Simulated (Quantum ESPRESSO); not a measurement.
# YSb: infrared lines

YSb, cubic, space group F4̄3m (No. 216); a = 6.950 Å. Zone-centre modes computed with PBE in Quantum ESPRESSO (a plane-wave cutoff of 612 eV and 6 × 6 × 6 k-points), at the computed lattice constants. Each line is drawn with a width of 6 cm⁻¹, chosen for the plot; the lines are those of transverse modes, and the longitudinal ones of polar modes lie higher.

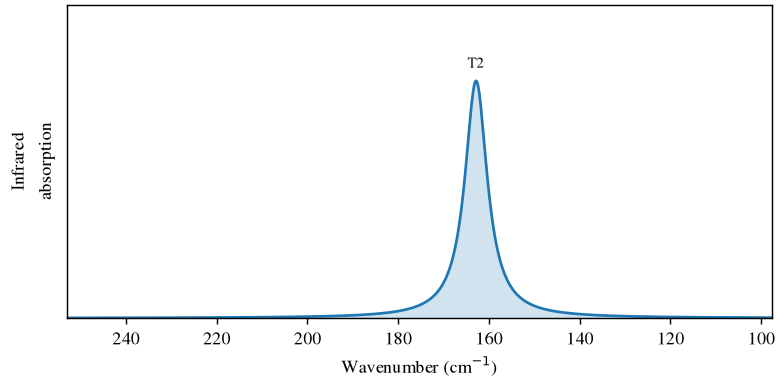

With two atoms in the primitive cell there are 3 optical modes. The two transverse ones lie at 162.8 cm⁻¹; the longitudinal one is lifted by its electric field.

This is a hypothetical crystal: its structure was drawn up for calculations, not measured.

Measured cost of this study's runs, whether or not they are used above (PBE, YSb, 2 atoms, k-mesh 6×6×6, cutoff 45 Ry), on shared hosts:

| program | run | hardware | wall time |
| --- | --- | --- | --- |
| Quantum ESPRESSO's pw.x | SCF | 4 MPI ranks of Arm Neoverse V1 | 12 s |
| Quantum ESPRESSO's ph.x | phonons by linear response | 4 MPI ranks of Arm Neoverse V1 | 2.3 min |
| Quantum ESPRESSO's dynmat.x | zone-centre modes, IR and Raman | 1 thread of Arm Neoverse V1 | 0.47 s |

Each time is that of one step. Some steps read the files of earlier runs, which need not all be listed here.

[This study's Quantum ESPRESSO runs used version 7.5.]
